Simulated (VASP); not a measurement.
# 1 units of ZrO2 (111) on Pb(111) in VASP, part 3 of 4

Aim: model 1 units of ZrO2 (111) on Pb(111) by a slab and find how far its highest filled level lies below the vacuum.

VASP 6.6.1; PBE with D3(BJ); plane waves and PAW (Pb, O, Zr_sv).

So far. Step 2 (Surface relaxation): The run ended after 24 ionic steps, 1.742 eV below its first step, once the forces on the free atoms met EDIFFG = -0.03. Step 3 (Vacuum level and density of states): The vacuum level lies 4.47 eV above the Fermi level at the upper face; the two faces differ by 0.55 eV, the step that the slab's dipole of 0.034 e·Å makes.

**4. The slab in a field, field -0.1**

A field across the slab, with the atoms held, gives the electronic response: the dipole changes linearly with the field, and the energy has a linear term from the slab's own dipole and a quadratic one from its polarisability.

INCAR

```
SYSTEM = ZrPb4O2
PREC = Normal
ENCUT = 400
EDIFF = 1E-06
NELM = 120
ISMEAR = -1
SIGMA = 0.1
LREAL = .FALSE.
ALGO = Fast
GGA = PE
IVDW = 12
NBANDS = 27
LASPH = .TRUE.
LORBIT = 11
LWAVE = .FALSE.
LCHARG = .FALSE.
KPAR = 2
IDIPOL = 3
LDIPOL = .TRUE.
DIPOL = 0.5 0.5 0.542
EFIELD = -0.1
LVHAR = .TRUE.
```

POSCAR

```
ZrPb4O2
1.0
    3.5850313800      0.0000000000      0.0000000000
   -1.7925156900      3.1047282500      0.0000000000
    0.0000000000      0.0000000000     29.6553051752
Pb O Zr
4 2 1
Direct
    0.0000000000      0.0000000000      0.2893342798
    0.6666666700      0.3333333300      0.3820143567
    0.3333333300      0.6666666700      0.4786901953
    0.0000000000      0.0000000000      0.5694062969
    0.3333333333      0.6666666667      0.6645640893
    0.6666666633      0.3333333367      0.7201264434
    0.9999999933      0.0000000067      0.6925673213
```

KPOINTS

```
Automatic mesh
0
Gamma
12 12 1
0 0 0
```

The projector-augmented-wave data sets are Pb, O and Zr_sv (PBE family, release 64).

Launch:

```console
mpirun -np 2 vasp_std
```

The program printed:

```text
[... set-up lines as in an earlier step ...]
 entering main loop
       N       E                     dE             d eps       ncg     rms          rms(c)
DAV:   1     0.299409709391E+03    0.29941E+03   -0.14180E+04  1162   0.947E+02
DAV:   2     0.212224269639E+01   -0.29729E+03   -0.28668E+03  1319   0.238E+02
DAV:   3    -0.456022768862E+02   -0.47725E+02   -0.47300E+02  1439   0.950E+01
DAV:   4    -0.484101678268E+02   -0.28079E+01   -0.28008E+01  1580   0.200E+01
DAV:   5    -0.485357072849E+02   -0.12554E+00   -0.12550E+00  1636   0.372E+00    0.218E+01
RMM:   6    -0.416807179213E+02    0.68550E+01   -0.36994E+01  1465   0.239E+01    0.103E+01
RMM:   7    -0.668642887441E+02   -0.25184E+02   -0.39939E+01  1587   0.122E+01    0.258E+01
RMM:   8    -0.418999547993E+02    0.24964E+02   -0.35037E+00  1436   0.572E+00    0.528E+00
RMM:   9    -0.415507285412E+02    0.34923E+00   -0.26135E+00  1576   0.422E+00    0.408E+00
RMM:  10    -0.415022771410E+02    0.48451E-01   -0.65640E-01  1627   0.305E+00    0.217E+00
RMM:  11    -0.415344996809E+02   -0.32223E-01   -0.31231E-01  1744   0.175E+00    0.169E+00
RMM:  12    -0.413679133335E+02    0.16659E+00   -0.15269E-01  1584   0.151E+00    0.777E-01
RMM:  13    -0.413079952333E+02    0.59918E-01   -0.10776E-01  1762   0.105E+00    0.468E-01
RMM:  14    -0.412901356730E+02    0.17860E-01   -0.40332E-02  1812   0.612E-01    0.433E-01
RMM:  15    -0.412740565966E+02    0.16079E-01   -0.26629E-02  1710   0.527E-01    0.198E-01
RMM:  16    -0.412709498593E+02    0.31067E-02   -0.16547E-02  1833   0.380E-01    0.124E-01
RMM:  17    -0.412704627433E+02    0.48712E-03   -0.75037E-03  1877   0.302E-01    0.675E-02
RMM:  18    -0.412704925417E+02   -0.29798E-04   -0.57384E-03  1796   0.254E-01    0.678E-02
RMM:  19    -0.412708373965E+02   -0.34485E-03   -0.25818E-03  1906   0.162E-01    0.419E-02
RMM:  20    -0.412709159551E+02   -0.78559E-04   -0.11283E-03  1899   0.104E-01    0.271E-02
RMM:  21    -0.412709017630E+02    0.14192E-04   -0.50656E-04  1900   0.790E-02    0.345E-02
RMM:  22    -0.412708876078E+02    0.14155E-04   -0.22824E-04  1858   0.558E-02    0.164E-02
RMM:  23    -0.412709441890E+02   -0.56581E-04   -0.10834E-04  1849   0.372E-02    0.127E-02
WARNING in EDDRMM: call to ZHEGV failed, returncode =   6  3      6
RMM:  24    -0.412709483607E+02   -0.41717E-05   -0.57451E-05  1748   0.278E-02    0.883E-03
RMM:  25    -0.412709672255E+02   -0.18865E-04   -0.37048E-05  1687   0.226E-02    0.469E-03
RMM:  26    -0.412709754807E+02   -0.82552E-05   -0.22847E-05  1628   0.186E-02    0.291E-03
RMM:  27    -0.412709788899E+02   -0.34092E-05   -0.10530E-05  1346   0.136E-02    0.209E-03
WARNING in EDDRMM: call to ZHEGV failed, returncode =   6  3     22
RMM:  28    -0.412709824389E+02   -0.35489E-05   -0.65673E-06  1186   0.110E-02    0.204E-03
RMM:  29    -0.412709855924E+02   -0.31536E-05   -0.58515E-06  1208   0.103E-02    0.161E-03
RMM:  30    -0.412709880286E+02   -0.24362E-05   -0.50831E-06  1125   0.943E-03    0.150E-03
WARNING in EDDRMM: call to ZHEGV failed, returncode =   8  4     22
RMM:  31    -0.412709887178E+02   -0.68913E-06   -0.30042E-06   991   0.822E-03
   1 F= -.43087060E+02 E0= -.43045025E+02  d E =-.840697E-01
```

Elapsed: 1.7 min, on 2 MPI ranks of Intel Xeon Platinum 8259CL at 2.50GHz (Skylake/Cascade Lake), shared host; peak memory 0.57 GiB.

From OUTCAR (step 4):

```text
The static configuration has the point symmetry C_3v.

 Found     19 irreducible k-points:

   NELECT =      40.0000    total number of electrons

 dipolmoment           0.000000      0.000000     -0.057435 electrons x Angstroem

 E-fermi :   0.4113

 k-point     1 :       0.0000    0.0000    0.0000
  band No.  band energies     occupation
    ...
     14      -2.9988      2.00000
     15      -2.3346      2.00000
     16      -2.2306      2.00000
     17      -2.2300      2.00000
     18      -0.5081      1.99980
     19       1.6380      0.00001
     20       1.6380      0.00001
     21       1.7453      0.00000
     22       2.7332      0.00000
     23       3.8796      0.00000
    ...

 k-point     2 :       0.0833   -0.0000    0.0000
  band No.  band energies     occupation
    ...
     14      -2.9363      2.00000
     15      -2.4476      2.00000
     16      -2.3154      2.00000
     17      -2.2225      2.00000
     18      -0.4184      1.99950
     19       1.7157      0.00000
     20       1.7425      0.00000
     21       1.8182      0.00000
     22       2.7431      0.00000
     23       3.9218      0.00000
    ...

 Edisp (eV)   -1.81607

  Total     -11.68423   -11.68423    -1.30135     0.00000     0.00000    -0.00000
  in kB     -56.71419   -56.71419    -6.31664     0.00000     0.00000    -0.00000
  external pressure =      -39.92 kB  Pullay stress =        0.00 kB

 POSITION                                       TOTAL-FORCE (eV/Angst)
 -----------------------------------------------------------------------------------
      0.00000      0.00000      8.58030         0.000000     -0.000000      0.003227
      1.79252      1.03491     11.32875         0.000000     -0.000000     -0.008611
     -0.00000      2.06982     14.19570         0.000000     -0.000000     -0.008963
      0.00000      0.00000     16.88592         0.000000     -0.000000      0.012748
     -0.00000      2.06982     19.70785         0.000000     -0.000000     -0.015312
      1.79252      1.03491     21.35557         0.000000     -0.000000     -0.048453
      3.58503      0.00000     20.53830        -0.000000      0.000000      0.065364
 -----------------------------------------------------------------------------------
    total drift:                                0.000060     -0.000070     -0.003522

  FREE ENERGIE OF THE ION-ELECTRON SYSTEM (eV)
  ---------------------------------------------------
  free  energy   TOTEN  =       -43.0870595590 eV

  energy  without entropy=      -43.0029898207  energy(sigma->0) =      -43.04502469

 vacuum level on the upper side and lower side of the slab         5.763         3.810

 total charge
# of ion       s       p       d       tot
------------------------------------------
    1        1.728   1.254   0.049   3.031
    2        1.745   1.301   0.066   3.112
    3        1.741   1.321   0.069   3.132
    4        1.730   1.266   0.055   3.051
    5        1.590   3.439   0.000   5.029
    6        1.586   3.443   0.000   5.030
    7        2.151   6.018   1.228   9.397
--------------------------------------------------
tot         12.271  18.043   1.467  31.781

[... 8 parts as in an earlier step ...]

[... 5 further parts left out ...]
```

Numbers from this step:

```yaml
electronic_cycles: 31
energy_at_zero_smearing: -43.05 eV
fermi_energy: 0.4113 eV
dipole_moment: 0, 0, -0.05743 e·Å
```

The planar average of the electrostatic potential oscillates, so the rows of the table below give means over windows of 2.77 Å about each position, cut where the curve ends. Its maxima inside the range that stand out by 2 % of the span (Å: eV): 10.0: 1.14, 12.8: 1.53, 15.5: 0.887, 18.6: 3.13. Its minima: 8.6: -9.87, 11.4: -9.92, 14.2: -9.91, 16.9: -9.89, 20.6: -15.4.

Zero at the Fermi level. The planar average of the electrostatic potential by height; means over each step:

```csv
height (Å),planar average of the electrostatic potential (eV)
1.39,4.25
4.16,3.65
6.93,0.782
9.70,-4.87
12.47,-4.35
15.24,-5.14
18.01,-2.38
20.78,-9.41
23.55,4.49
26.32,4.94
29.09,5.17
```

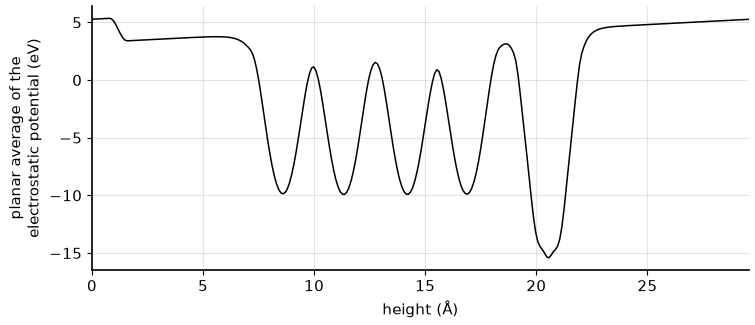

Planar average of the electrostatic potential, plotted against height.

Force by atom:

```csv
atom,x (eV/Å),y (eV/Å),z (eV/Å),size
Pb1,0.0000,0.0000,0.0032,0.0032
Pb2,0.0000,0.0000,-0.0086,0.0086
Pb3,0.0000,0.0000,-0.0090,0.0090
Pb4,0.0000,0.0000,0.0127,0.0127
O5,0.0000,0.0000,-0.0153,0.0153
O6,0.0000,0.0000,-0.0485,0.0485
Zr7,0.0000,0.0000,0.0654,0.0654
```

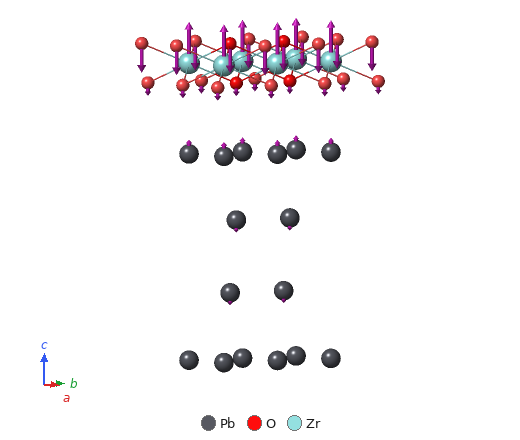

Force as arrows, the longest 0.0654 eV/Å. 1×2×1 cells are drawn. Some periodic images of atoms are drawn too.

Energy at zero smearing: -43.04502 eV.

**5. The slab in a field, field 0.1**

INCAR, as its differences from that of step 4:

```diff
@@ -20,3 +20,3 @@
 DIPOL = 0.5 0.5 0.542
-EFIELD = -0.1
+EFIELD = 0.1
 LVHAR = .TRUE.
```

POSCAR is that of step 4.

KPOINTS is that of step 4.

Launch:

```console
mpirun -np 2 vasp_std
```

The program printed:

```text
[... set-up lines as in an earlier step ...]
 entering main loop
       N       E                     dE             d eps       ncg     rms          rms(c)
DAV:   1     0.290193018239E+03    0.29019E+03   -0.14364E+04  1194   0.947E+02
DAV:   2    -0.147060387984E+01   -0.29166E+03   -0.28229E+03  1326   0.238E+02
DAV:   3    -0.462611105387E+02   -0.44791E+02   -0.44298E+02  1463   0.922E+01
DAV:   4    -0.487188583502E+02   -0.24577E+01   -0.24448E+01  1532   0.197E+01
DAV:   5    -0.488457603541E+02   -0.12690E+00   -0.12681E+00  1673   0.377E+00    0.218E+01
RMM:   6    -0.467382808951E+02    0.21075E+01   -0.40208E+01  1387   0.226E+01    0.149E+01
RMM:   7    -0.863972386749E+02   -0.39659E+02   -0.32336E+01  1519   0.147E+01    0.178E+01
RMM:   8    -0.429014344528E+02    0.43496E+02   -0.86644E+00  1346   0.912E+00    0.787E+00
RMM:   9    -0.427684165552E+02    0.13302E+00   -0.41757E+00  1527   0.593E+00    0.486E+00
RMM:  10    -0.423028701070E+02    0.46555E+00   -0.85961E-01  1539   0.351E+00    0.297E+00
RMM:  11    -0.416407793741E+02    0.66209E+00   -0.50019E-01  1596   0.221E+00    0.280E+00
RMM:  12    -0.414800889947E+02    0.16069E+00   -0.46977E-01  1737   0.240E+00    0.170E+00
RMM:  13    -0.414653622506E+02    0.14727E-01   -0.11589E-01  1848   0.101E+00    0.158E+00
RMM:  14    -0.414748925701E+02   -0.95303E-02   -0.33674E-02  1924   0.571E-01    0.163E+00
RMM:  15    -0.413483186058E+02    0.12657E+00   -0.12718E-01  1708   0.120E+00    0.991E-01
RMM:  16    -0.413079540585E+02    0.40365E-01   -0.83066E-02  1683   0.928E-01    0.920E-01
RMM:  17    -0.413100742763E+02   -0.21202E-02   -0.24430E-02  1765   0.527E-01    0.956E-01
RMM:  18    -0.412836630377E+02    0.26411E-01   -0.65737E-02  1762   0.819E-01    0.691E-01
RMM:  19    -0.412863216444E+02   -0.26586E-02   -0.45334E-02  1764   0.598E-01    0.590E-01
RMM:  20    -0.412890317892E+02   -0.27101E-02   -0.11217E-02  1900   0.308E-01    0.627E-01
RMM:  21    -0.412860369243E+02    0.29949E-02   -0.42408E-03  1847   0.188E-01    0.559E-01
RMM:  22    -0.412786738445E+02    0.73631E-02   -0.12945E-02  1780   0.399E-01    0.257E-01
RMM:  23    -0.412772544413E+02    0.14194E-02   -0.82732E-03  1740   0.311E-01    0.579E-02
RMM:  24    -0.412780228414E+02   -0.76840E-03   -0.21646E-03  1763   0.188E-01    0.117E-01
RMM:  25    -0.412775542265E+02    0.46861E-03   -0.63916E-04  1719   0.107E-01    0.861E-02
RMM:  26    -0.412776814475E+02   -0.12722E-03   -0.58437E-04  1822   0.868E-02    0.945E-02
RMM:  27    -0.412776291315E+02    0.52316E-04   -0.22539E-04  1757   0.628E-02    0.525E-02
RMM:  28    -0.412777077781E+02   -0.78647E-04   -0.51252E-04  1755   0.799E-02    0.311E-02
RMM:  29    -0.412777699388E+02   -0.62161E-04   -0.11935E-04  1749   0.469E-02    0.207E-02
RMM:  30    -0.412777645398E+02    0.53990E-05   -0.39692E-05  1696   0.268E-02    0.133E-02
RMM:  31    -0.412777769405E+02   -0.12401E-04   -0.18870E-05  1572   0.169E-02    0.104E-02
RMM:  32    -0.412777800972E+02   -0.31567E-05   -0.13827E-05  1565   0.143E-02    0.617E-03
RMM:  33    -0.412777960742E+02   -0.15977E-04   -0.75392E-06  1396   0.114E-02    0.461E-03
WARNING in EDDRMM: call to ZHEGV failed, returncode =   8  4      9
RMM:  34    -0.412778024707E+02   -0.63965E-05   -0.66342E-06  1338   0.101E-02    0.354E-03
WARNING in EDDRMM: call to ZHEGV failed, returncode =   6  3     13
RMM:  35    -0.412778061821E+02   -0.37114E-05   -0.25513E-06  1060   0.737E-03    0.300E-03
RMM:  36    -0.412778078807E+02   -0.16986E-05   -0.21394E-06   971   0.637E-03    0.194E-03
RMM:  37    -0.412778087155E+02   -0.83480E-06   -0.15388E-06   915   0.560E-03
   1 F= -.43093880E+02 E0= -.43051138E+02  d E =-.854824E-01
```

Wall time 1.9 min (2 MPI ranks); peak memory 0.56 GiB.

OUTCAR, selected parts (step 5):

```text
   NELECT =      40.0000    total number of electrons

 dipolmoment           0.000000      0.000000      0.125453 electrons x Angstroem

 E-fermi :   0.5931

 k-point     1 :       0.0000    0.0000    0.0000
  band No.  band energies     occupation
    ...
     14      -2.8710      2.00000
     15      -2.1723      2.00000
     16      -2.1162      2.00000
     17      -2.1156      2.00000
     18      -0.3176      1.99978
     19       1.7596      0.00002
     20       1.7597      0.00002
     21       1.9161      0.00000
     22       2.9025      0.00000
     23       4.1292      0.00000
    ...

 Edisp (eV)   -1.81607

  Total     -11.63882   -11.63882    -1.29958     0.00000    -0.00000     0.00000
  in kB     -56.49375   -56.49375    -6.30807     0.00000    -0.00000     0.00000
  external pressure =      -39.77 kB  Pullay stress =        0.00 kB

 POSITION                                       TOTAL-FORCE (eV/Angst)
 -----------------------------------------------------------------------------------
      0.00000      0.00000      8.58030         0.000000     -0.000000     -0.000660
      1.79252      1.03491     11.32875         0.000000     -0.000000     -0.005522
     -0.00000      2.06982     14.19570         0.000000     -0.000000     -0.007205
      0.00000      0.00000     16.88592         0.000000     -0.000000      0.017111
     -0.00000      2.06982     19.70785         0.000000     -0.000000      0.045334
      1.79252      1.03491     21.35557        -0.000000     -0.000000      0.031801
      3.58503      0.00000     20.53830        -0.000000      0.000000     -0.080859
 -----------------------------------------------------------------------------------
    total drift:                                0.000059     -0.000071     -0.002809

  FREE ENERGIE OF THE ION-ELECTRON SYSTEM (eV)
  ---------------------------------------------------
  free  energy   TOTEN  =       -43.0938795567 eV

  energy  without entropy=      -43.0083971716  energy(sigma->0) =      -43.05113836

 vacuum level on the upper side and lower side of the slab         4.192         5.038

[... 8 parts as in an earlier step ...]

[... 9 further parts left out ...]
```

This step gave:

* electronic cycles: 37
* Fermi energy: 0.5931 eV
* dipole moment: 0, 0, 0.1255 e·Å

The planar average of the electrostatic potential oscillates, so the rows of the table below give means over windows of 2.92 Å about each position, cut where the curve ends. Its maxima inside the range that stand out by 2 % of the span (Å: eV): 1.6: 4.44, 10.0: 1.13, 12.8: 1.53, 15.5: 0.888, 18.6: 3.12, 23.4: 4.27. Its minima: 8.6: -9.87, 11.4: -9.91, 14.2: -9.91, 16.9: -9.89, 20.6: -15.5.

Zero at the Fermi level. Planar average of the electrostatic potential against height; means over each step:

```csv
height (Å),planar average of the electrostatic potential (eV)
1.46,4.08
4.38,4.16
7.30,-1.08
10.22,-5.10
13.14,-4.58
16.06,-5.17
18.98,-3.58
21.90,-3.35
24.82,4.16
27.74,3.87
```

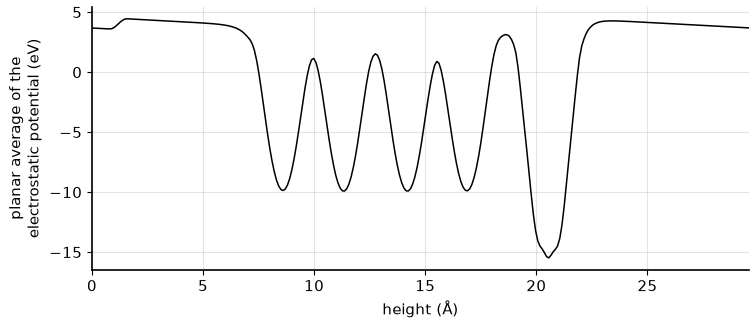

Planar average of the electrostatic potential against height.

Force by atom:

```csv
atom,x (eV/Å),y (eV/Å),z (eV/Å),size
Pb1,0.0000,0.0000,-0.0007,0.0007
Pb2,0.0000,0.0000,-0.0055,0.0055
Pb3,0.0000,0.0000,-0.0072,0.0072
Pb4,0.0000,0.0000,0.0171,0.0171
O5,0.0000,0.0000,0.0453,0.0453
O6,0.0000,0.0000,0.0318,0.0318
Zr7,0.0000,0.0000,-0.0809,0.0809
```

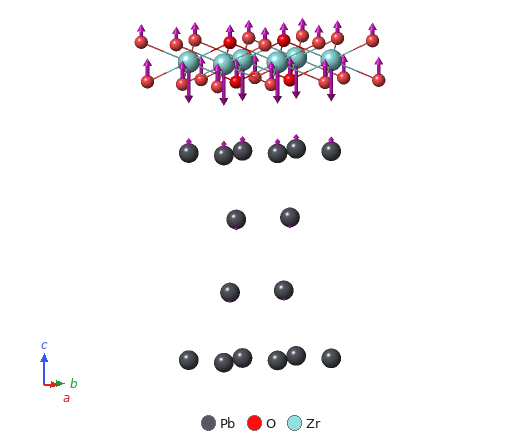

Force as arrows, the longest 0.0809 eV/Å. 1×2×1 cells are drawn. Some periodic images of atoms are drawn too.

Energy at zero smearing: -43.05114 eV.

**6. Putting the energies together**

This step: slab, PBE + D3(BJ); plane waves and PAW (VASP 6.6.1).

This step runs nothing: it gathers the runs above.

This step gave:

```yaml
polarisability_per_area_of_the_slab_or_monolayer: 1.183 Å
```

VASP counts both for electrons: a positive EFIELD is a field along -c, and a positive dipole, in electrons times A, points along -c. Field, by row:

```csv
EFIELD (eV/Å),dipole along z (e Å),energy change (eV)
-0.1,-0.05743,-0.001504
0,0.03413,0
0.1,0.1255,-0.007617
```

The polarisability is the slope of the dipole against the field, as a volume for each unit of area.

(Part 3 of 4 ends here.)

[Lines on the potential files, build, host, timing and source positions are cut from VASP's logs without a mark.]

[Logs are printed without paths, hosts, clocks, repeated set-up lines and the standing remarks that a program may print on its own settings, such as how far it seeks lower states.]

[Hosts, paths, dates, database ids (printed as entryN), source tags and the programs' standing remarks are cut or masked in the printed files.]

[Runs that stopped without an error message from VASP are left out.]

[In band tables of VASP the shares of atoms and orbitals are scaled to a sum of 1 inside the atoms' spheres.]
